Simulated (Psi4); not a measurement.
**ZrCl4: single-point calculation**

The run: single-point calculation of ZrCl4, multiplicity 3, SMILES Cl[Zr](Cl)(Cl)Cl. Method and program: HF/def2-SVP, UHF (Psi4 1.11).

The run did not end well. The geometry is that of the parent species in another charge or spin state. The geometry comes from this level: PBE0-D4/def2-TZVP.

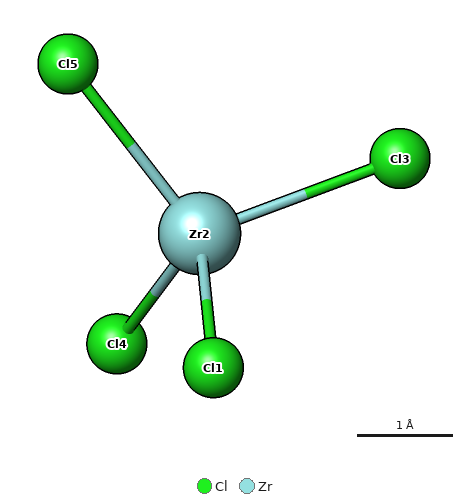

**Figure 1.** The structure (ball-and-stick view, seen at a tilt; atoms are numbered from 1 in the order of the input). Sticks mark near contacts. Bond lengths as drawn: Cl–Zr 2.32 Å.

Input (cl4zr.py):
```python
import psi4

psi4.set_memory(2200000000)
psi4.set_num_threads(1)
psi4.set_output_file('run.log', False)

molecule = psi4.geometry("""
0 3
Cl    -0.109970    -0.230800     2.301810
Zr     0.000020     0.000000    -0.000020
Cl     1.545400    -1.499220    -0.853260
Cl    -2.081750    -0.430080    -0.919260
Cl     0.646280     2.160110    -0.529270
symmetry c1
no_reorient
no_com
""")

options = {'reference': 'uhf', 'puream': True, 'e_convergence': 1e-09, 'd_convergence': 1e-08, 'scf_type': 'pk', 'maxiter': 100}
psi4.set_options(options)

energy_value, wavefunction = psi4.energy('scf/def2-SVP', molecule=molecule, return_wfn=True)
psi4.oeprop(wavefunction, 'MULLIKEN_CHARGES', 'QUADRUPOLE', 'MAYER_INDICES')
print(f'total energy {energy_value:.8f} hartree = {energy_value * 27.211386:.5f} eV')
for k, v in sorted(psi4.core.scalar_variables().items()):
    print(f'{k:45s} {v:18.10f}')
```

Launch command:
```bash
python cl4zr.py
```

Output:
```
io,

    h
    h
    h

    -----------------------------------------------------------------------

    Memory:     2.0 GiB
    Threads:    1
                ecpint, einsums, f̶o̶r̶t̶e̶, gauxc, gcp, g̶d̶m̶a̶, geometric, g̶p̶u̶_̶d̶f̶c̶c̶,
                i̶n̶t̶e̶g̶r̶a̶t̶o̶r̶x̶x̶, i̶p̶i̶, libefp, m̶d̶i̶, m̶p̶2̶d̶, m̶r̶c̶c̶, ooo,
                o̶p̶e̶n̶f̶e̶r̶m̶i̶o̶n̶p̶s̶i̶4̶, pcmsolver, p̶s̶i̶4̶f̶o̶c̶k̶c̶i̶, p̶s̶i̶x̶a̶s̶,
                p̶y̶e̶i̶n̶s̶u̶m̶s̶, r̶e̶s̶p̶, s̶i̶m̶i̶n̶t̶, s̶n̶s̶m̶p̶2̶,
                v̶2̶r̶d̶m̶_̶c̶a̶s̶s̶c̶f̶

   => Loading Basis Set <=

    Name: DEF2-SVP
    Role: ORBITAL
    Keyword: BASIS

    !!!  WARNING: ECP capability is in beta. Please check occupations closely.  !!!

         ---------------------------------------------------------
                                   SCF
                              UHF Reference
                        1 Threads,   2098 MiB Core
         ---------------------------------------------------------

  ==> Geometry <==

    Molecular point group: c1
    Full point group: C1

    Geometry (in Angstrom), charge = 0, multiplicity = 3:

       Center              X                  Y                   Z               Mass
    ------------   -----------------  -----------------  -----------------  -----------------
         CL          -0.109970000000    -0.230800000000     2.301810000000    34.968852682000
         ZR           0.000020000000     0.000000000000    -0.000020000000    89.904697700000
         CL           1.545400000000    -1.499220000000    -0.853260000000    34.968852682000
         CL          -2.081750000000    -0.430080000000    -0.919260000000    34.968852682000
         CL           0.646280000000     2.160110000000    -0.529270000000    34.968852682000

  Running in c1 symmetry.

  Rotational constants: A =      0.03370  B =      0.03370  C =      0.03370 [cm^-1]
  Rotational constants: A =   1010.42385  B =   1010.39838  C =   1010.38081 [MHz]
  Nuclear repulsion =  429.068127939897408

  Charge       = 0
  Multiplicity = 3
  Electrons    = 80
  Nalpha       = 41
  Nbeta        = 39

  ==> Algorithm <==

  SCF Algorithm Type is PK.
  DIIS enabled.
  MOM disabled.
  Fractional occupation disabled.
  Guess Type is SAD.
  Energy threshold   = 1.00e-09
  Density threshold  = 1.00e-08
  Integral threshold = 1.00e-12

  ==> Primary Basis <==

  Basis Set: DEF2-SVP
    Blend: DEF2-SVP
    Number of shells: 43
    Number of basis functions: 103
    Number of Cartesian functions: 112
    Spherical Harmonics?: true
    Max angular momentum: 3

  Core potential: DEF2-SVP
    Number of shells: 4
    Number of ECP primitives: 14
    Number of ECP core electrons: 28
    Max angular momentum: 3

  ==> Integral Setup <==

  Using in-core PK algorithm.
   Calculation information:
      Number of atoms:                   5
      Number of AO shells:              43
      Number of primitives:             91
      Number of atomic orbitals:       112
      Number of basis functions:       103

      Integral cutoff                 1.00e-12
      Number of threads:                 1

  Performing in-core PK
  Using 28692092 doubles for integral storage.
  We computed 326775 shell quartets total.
  Whereas there are 447931 unique shell quartets.

  ==> DiskJK: Disk-Based J/K Matrices <==

    J tasked:                  Yes
    K tasked:                  Yes
    wK tasked:                  No
    Memory [MiB]:             1573
    Schwarz Cutoff:          1E-12

  Minimum eigenvalue in the overlap matrix is 1.3253848097E-02.
  Reciprocal condition number of the overlap matrix is 3.5077175929E-03.
    Using symmetric orthogonalization.

  ==> Pre-Iterations <==

  SCF Guess: Superposition of Atomic Densities via on-the-fly atomic UHF (no occupation information).

   -------------------------
    Irrep   Nso     Nmo
   -------------------------
     A        103     103
   -------------------------
    Total     103     103
   -------------------------

  ==> Iterations <==

                        Total Energy        Delta E     RMS |[F,P]|

   @UHF iter SAD: -1883.46094462854558   -1.88346e+03   0.00000e+00
   @UHF iter   1: -1883.93028956527905   -4.69345e-01   3.06566e-03 ADIIS/DIIS
   @UHF iter   2: -1884.00699689047065   -7.67073e-02   1.43842e-03 ADIIS/DIIS
   @UHF iter   3: -1884.02456942964022   -1.75725e-02   5.87275e-04 ADIIS/DIIS
   @UHF iter   4: -1884.03189251036838   -7.32308e-03   3.22176e-04 ADIIS/DIIS
   @UHF iter   5: -1884.03753207950876   -5.63957e-03   3.27989e-04 ADIIS/DIIS
   @UHF iter   6: -1884.04157602396685   -4.04394e-03   3.15980e-04 ADIIS/DIIS
   @UHF iter   7: -1884.04773584386953   -6.15982e-03   2.69959e-04 ADIIS/DIIS
   @UHF iter   8: -1884.05434697209262   -6.61113e-03   2.20367e-04 ADIIS/DIIS
   @UHF iter   9: -1884.05640651252793   -2.05954e-03   2.03075e-04 ADIIS/DIIS
[... 81 lines of further cycles ...]
   @UHF iter  91: -1884.04476202052979    5.43992e-09   3.74379e-08 DIIS
   @UHF iter  92: -1884.04476201783746    2.69233e-09   3.71676e-08 DIIS
   @UHF iter  93: -1884.04476201769830    1.39153e-10   3.72265e-08 DIIS
   @UHF iter  94: -1884.04476201660759    1.09071e-09   3.69197e-08 DIIS
   @UHF iter  95: -1884.04476201530633    1.30126e-09   3.67097e-08 DIIS
   @UHF iter  96: -1884.04476201406328    1.24305e-09   3.65988e-08 DIIS
   @UHF iter  97: -1884.04476201273133    1.33195e-09   3.64018e-08 DIIS
   @UHF iter  98: -1884.04476201134776    1.38357e-09   3.62006e-08 DIIS
   @UHF iter  99: -1884.04476200772660    3.62115e-09   3.57674e-08 DIIS
   @UHF iter 100: -1884.04476200595695    1.76965e-09   3.57531e-08 DIIS

PsiException: Could not converge SCF iterations in 100 iterations.

  Failed to converge.
```

Standard output:
```
psi4.driver.p4util.exceptions.SCFConvergenceError: Could not converge SCF iterations in 100 iterations.
```

What the run reported:

| quantity | value |
| --- | --- |
| outcome | not converged |
| hardware | 1 thread of AMD EPYC (Zen 3), 176 GiB of memory available, shared host |
| wall time | 20 s |
| peak memory | 0.4 GiB |

What went wrong:

The run did not converge: “psi4.driver.p4util.exceptions.SCFConvergenceError: Could not converge SCF iterations in 100 iterations.” Its last values are not results.
